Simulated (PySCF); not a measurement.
## Run report: C2H4F2, single-point calculation

The run: single-point calculation of C2H4F2, SMILES FCCF. Method and program: RPA (PBE)/def2-SVPD, RKS (PySCF 2.14.0).

The geometry comes from this level: PBE0-D4/def2-TZVP.

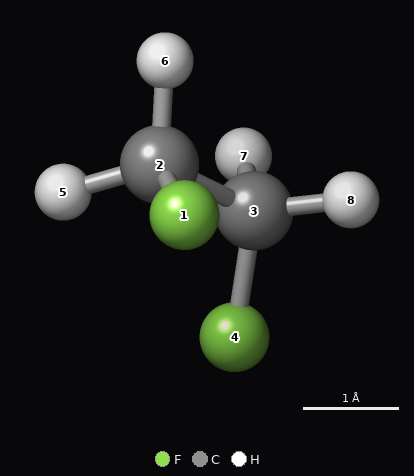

The input geometry (ball-and-stick view, seen at a tilt; atoms are numbered from 1 in the order of the input).

## Input file (run.py)
```python
from pyscf import gto, dft
from pyscf.gw.rpa import RPA

mol = gto.M(
    atom='start.xyz',
    basis='def2-svpd',
    max_memory=1860,
    spin=0,
    verbose=3,
)

mf = dft.RKS(mol)
mf.xc = 'pbe'
mf.conv_tol = 1e-10
mf.grids.level = 5
mf.kernel()
if not mf.converged:
    mf = mf.newton().run(mf.mo_coeff, mf.mo_occ)

rpa = RPA(mf, frozen=4)
rpa.kernel()
e_exx = mf.to_hf().energy_tot(mf.make_rdm1())
e_final = e_exx + rpa.e_corr
print('E(%s) = %.9f' % ('PBE', e_final))
```

## File start.xyz
```
8

F     -1.312370     0.775570     0.874010
C     -0.115750     0.716060     0.193200
C      0.217900    -0.696080    -0.177380
F     -0.618130    -1.153280    -1.172850
H     -0.201180     1.337840    -0.702830
H      0.670250     1.117960     0.841860
H      1.248900    -0.742470    -0.544780
H      0.110390    -1.355610     0.688780
```

Launched with:
```bash
OMP_NUM_THREADS=1 python run.py
```

## Log
```
converged SCF energy = -277.805553577663
E(RPA) = -277.747594574751  E_corr = -1.05397267740164  E_hf = -276.693621897349
E(PBE) = -277.743777764
```

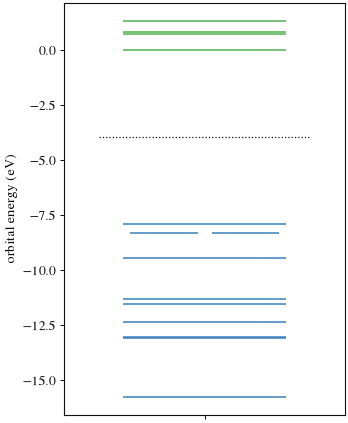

Orbital energies near the frontier (SCF reference); the dotted line parts filled from empty levels, and levels within 0.02 eV of each other stand side by side. Highest filled −7.92 eV, lowest empty −0.01 eV, 7.91 eV apart.

## Summary

```json
{"quantity": "outcome", "value": "converged"}
{"quantity": "total energy", "value": "−277.743778 hartree"}
{"quantity": "SCF energy", "value": "−277.805554 hartree"}
{"quantity": "correlation energy", "value": "−1.053973 hartree"}
{"quantity": "basis functions", "value": "118"}
{"quantity": "HOMO of the SCF reference", "value": "−7.92 eV"}
{"quantity": "LUMO of the SCF reference", "value": "−0.01 eV"}
{"quantity": "hardware", "value": "1 thread of AMD EPYC (Zen 5), 32 GiB of memory available, shared host"}
{"quantity": "wall time", "value": "7.8 s"}
{"quantity": "peak memory", "value": "0.64 GiB"}
```
